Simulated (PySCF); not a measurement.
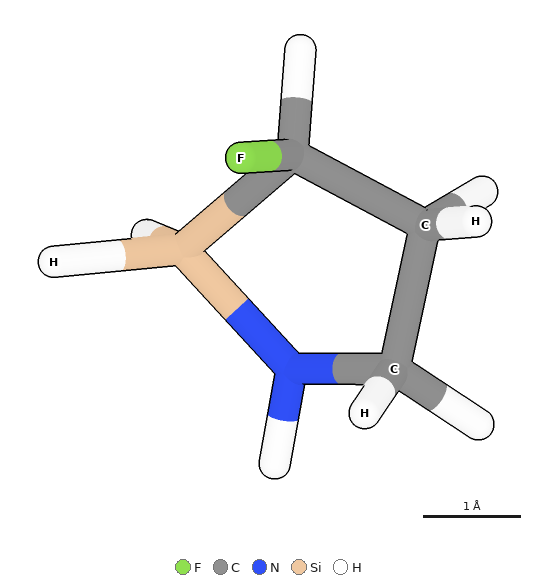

Figure 1. The structure as given in the input (stick view, seen at a tilt).

## NMR shielding calculation, with input and output: C3H8FNSi

C3H8FNSi, computed with GIAO PBE0/pcSseg-1 NMR shielding, non-relativistic, gas phase (PySCF 2.14.0).

The geometry comes from this level: GFN2-xTB, MD frame at 425 fs, 300 K. It belongs to a series of runs on one base structure; here: MD frame at 425 fs, 300 K. Figures and captions count atoms from 1; the log counts them from 0 in places.

## Input file
```
{"job": {"kind": "nmr", "xc": "PBE0", "basis": "pcSseg-1", "pop": false}, "charge": 0, "multiplicity": 1}
F     -1.210100    -2.200400     1.036500
C     -0.529700    -1.771700    -0.087900
C     -0.886400    -0.302600    -0.485000
C      0.072200     0.613100     0.318600
N      1.327400    -0.028900     0.293600
Si     1.426600    -1.706700     0.236500
H     -0.722800    -2.493700    -0.952300
H     -0.683700    -0.102400    -1.538800
H     -1.929400    -0.057500    -0.152500
H     -0.259000     0.678900     1.300300
H      0.176400     1.653000    -0.116100
H      2.029000     0.606500     0.730600
H      2.597700    -1.953200    -0.531800
H      1.620600    -2.552200     1.479700
```

The first line tells a small driver script what to run in PySCF; the rest is the geometry in Å.

Run as:
```bash
OMP_NUM_THREADS=1 python <driver script> task.json out
```

## The program's output
```
coarse grid: 11992 points
cycle   1  E = -562.6337712776  dE =  6.337e-01  |g| = 5.587e-01  |ddm| = 3.285e+00
cycle   2  E = -562.5805502352  dE =  5.322e-02  |g| = 7.924e-01  |ddm| = 1.036e+00
cycle   3  E = -562.6940388371  dE = -1.135e-01  |g| = 5.397e-02  |ddm| = 6.534e-01
cycle   4  E = -562.6945072676  dE = -4.684e-04  |g| = 2.607e-02  |ddm| = 6.689e-02
cycle   5  E = -562.6946644540  dE = -1.572e-04  |g| = 5.576e-03  |ddm| = 2.649e-02
cycle   6  E = -562.6946714990  dE = -7.045e-06  |g| = 7.908e-04  |ddm| = 5.708e-03
final grid: 111128 points
cycle   7  E = -562.7350121725  dE = -2.788e-05  |g| = 8.214e-03  |ddm| = 2.365e-02
cycle   8  E = -562.7349960524  dE =  1.612e-05  |g| = 1.205e-02  |ddm| = 1.699e-02
cycle   9  E = -562.7350280040  dE = -3.195e-05  |g| = 7.846e-04  |ddm| = 9.844e-03
cycle  10  E = -562.7350281053  dE = -1.013e-07  |g| = 2.845e-04  |ddm| = 7.644e-04
cycle  11  E = -562.7350281203  dE = -1.498e-08  |g| = 3.942e-05  |ddm| = 2.489e-04
cycle  12  E = -562.7350281206  dE = -3.126e-10  |g| = 1.186e-05  |ddm| = 5.776e-05
```

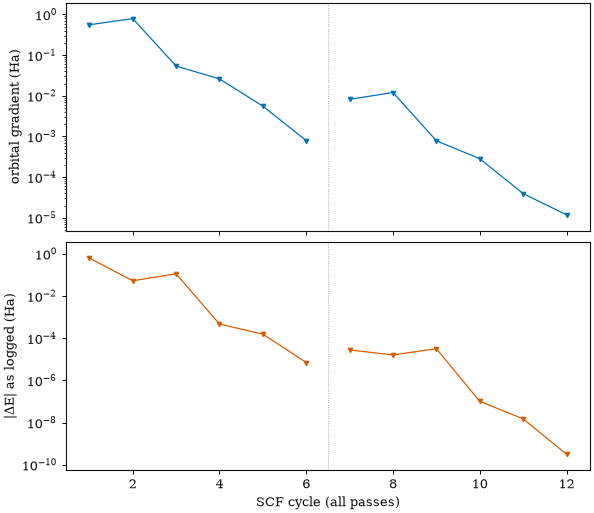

Figure 2. Convergence of the self-consistent field: orbital gradient and size of the energy change against the SCF cycle. The dotted line marks the change from a coarse to the final integration grid. The first 6 cycles use a coarse grid, the final grid takes over at cycle 7, and the field converges after 12 cycles in all.

```
converged SCF energy = -562.7350281206

GIAO shielding tensors (ppm)
atom      isotropic    diamagn.    paramagn.     s11        s22        s33       span
  0 F      413.463     472.706     -59.243    343.119    418.283    478.986    135.867
  1 C       93.589     246.985    -153.396     54.747     75.192    150.830     96.083
  2 C      143.864     248.049    -104.185    132.689    142.042    156.861     24.171
  3 C      137.654     245.351    -107.697    112.495    133.806    166.660     54.165
  4 N      228.880     321.677     -92.797    183.452    203.881    299.306    115.854
  5 Si     372.153     879.100    -506.947    319.943    339.637    456.880    136.938
  6 H       25.546      26.992      -1.446     22.057     25.124     29.457      7.400
  7 H       29.790      30.363      -0.573     24.395     27.863     37.113     12.718
  8 H       28.478      28.862      -0.384     25.006     26.375     34.054      9.048
  9 H       29.312      32.526      -3.213     24.533     27.790     35.614     11.081
 10 H       27.650      29.507      -1.857     22.225     26.343     34.382     12.157
 11 H       30.136      30.004       0.131     20.355     28.784     41.267     20.912
 12 H       26.674      28.929      -2.256     22.216     24.960     32.845     10.629
 13 H       26.340      27.790      -1.450     23.536     23.969     31.514      7.978
```

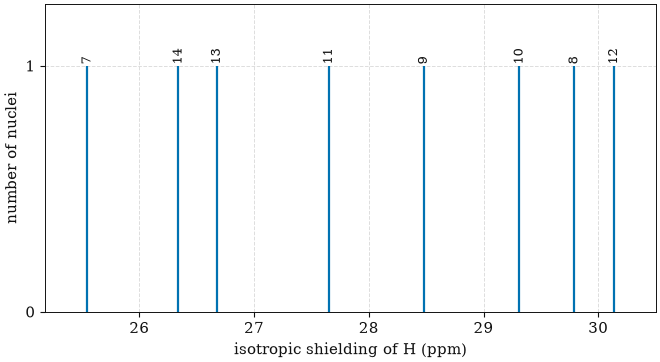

Figure 3. Isotropic shieldings of the hydrogen nuclei in this fixed geometry, labelled by atom number; shielding grows to the right, so chemical shift grows to the left. The least shielded is H7 (25.5 ppm), the most shielded H12 (30.1 ppm).

## Key numbers

| quantity | value |
| --- | --- |
| outcome | converged |
| total energy | −562.735028 hartree |
| HOMO | −6.75 eV |
| LUMO | 0.05 eV |
| dipole moment | 2.05 D |
| isotropic shielding, F | 413.5 ppm |
| isotropic shielding, C | 93.6 to 143.9 ppm |
| isotropic shielding, N | 228.9 ppm |
| isotropic shielding, Si | 372.2 ppm |
| isotropic shielding, H | 25.5 to 30.1 ppm |
| hardware | 1 CPU thread, shared host |
| wall time | 34 s |
| peak memory | 0.75 GiB |

Hardware: one thread of AMD EPYC. The machine was shared with other jobs.
